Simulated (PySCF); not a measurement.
Input

```
{"job": {"kind": "uv", "xc": "PBE0", "basis": "def2-SVPD", "ip": true, "nstates": 15}, "charge": 0, "multiplicity": 1}
Cu    -0.000467    -0.040091     1.888734
N     -0.004525    -0.072369     3.861588
H     -0.746253    -0.668196     4.232706
H     -0.144879     0.858300     4.257902
H      0.876419    -0.425873     4.238275
C     -0.000369    -0.003897    -0.000086
C     -1.191601    -0.077030    -0.748937
C     -1.200202    -0.050636    -2.145064
C     -0.001977     0.051329    -2.850482
C      1.197051     0.125956    -2.142963
C      1.189940     0.098285    -0.746872
H     -2.155321    -0.157348    -0.234036
H     -2.149193    -0.109492    -2.687112
H     -0.002526     0.072484    -3.943797
H      2.145439     0.205791    -2.683295
H      2.154112     0.158838    -0.230142
```

Launched as:

```sh
OMP_NUM_THREADS=1 python probes_run.py task.json out
```

Geometry: PBE0-D3(BJ)/def2-SVP.

The calculation used PBE0/def2-SVPD, SCF density, gas phase in PySCF 2.14.0.

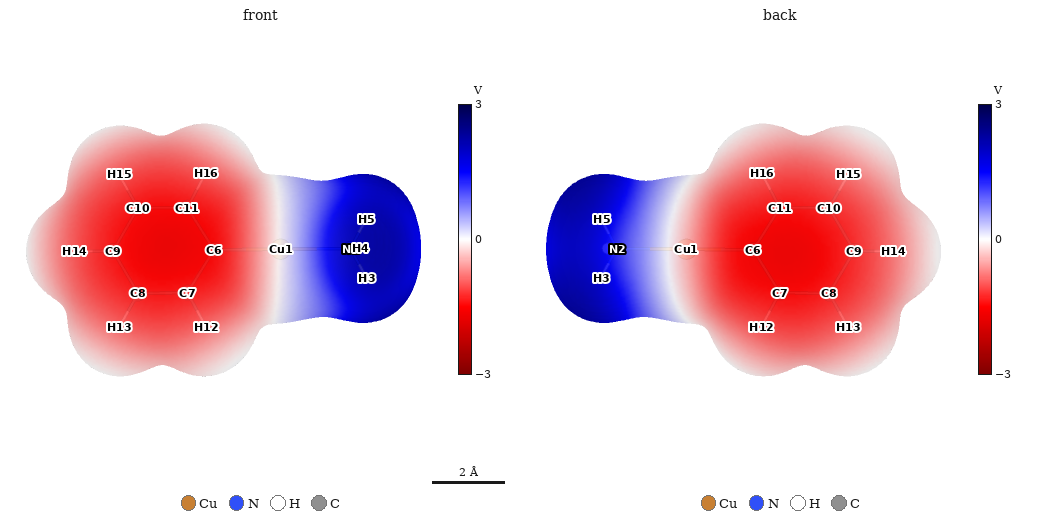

C$_{6}$H$_{8}$CuN (Cu(NH3)Ph). The electrostatic potential painted on the density surface at 0.001 e/bohr³, seen from the front and from behind; the colour scale runs from red (negative) to blue (positive).

### Describe the electrostatic potential map.

The most negative region (about −1.6 V, or −37 kcal/mol for a unit charge) lies over the π face of the C atoms, the most positive (about +2.3 V, or +53 kcal/mol for a unit charge) over H3, H4 and H5.

Time and hardware: the TDDFT PBE0/def2-SVPD run behind this (16 atoms in its input) took 3 min on one thread of Intel Xeon 6975P-C, with a peak memory of 1.3 GiB. The host was shared with other jobs.
